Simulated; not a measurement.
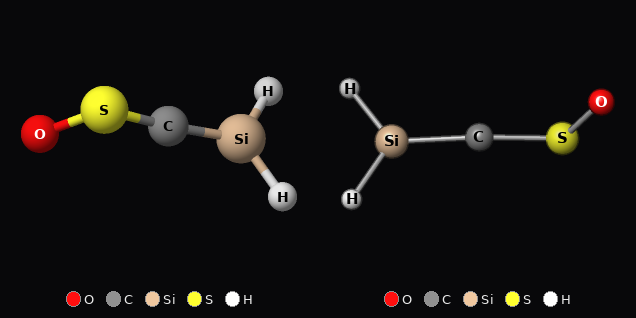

The same structure drawn twice, from different directions.

Computed geometry: PBE-D4/def2-SVP optimisation. No frequency run is at hand to confirm it as a minimum.

Describe the molecule.

It has 6 atoms: 1 carbon, 2 hydrogen, 1 oxygen, 1 sulfur and 1 silicon (CH₂OSSi). The point group is Cs. Coordination: 1 C linear; 1 Si trigonal planar; 1 S bent.

Timing: the run behind this (6 atoms in its input) needed 22 s on 2 threads of AMD EPYC 7R43. The host was shared with other jobs. The program was a development build.
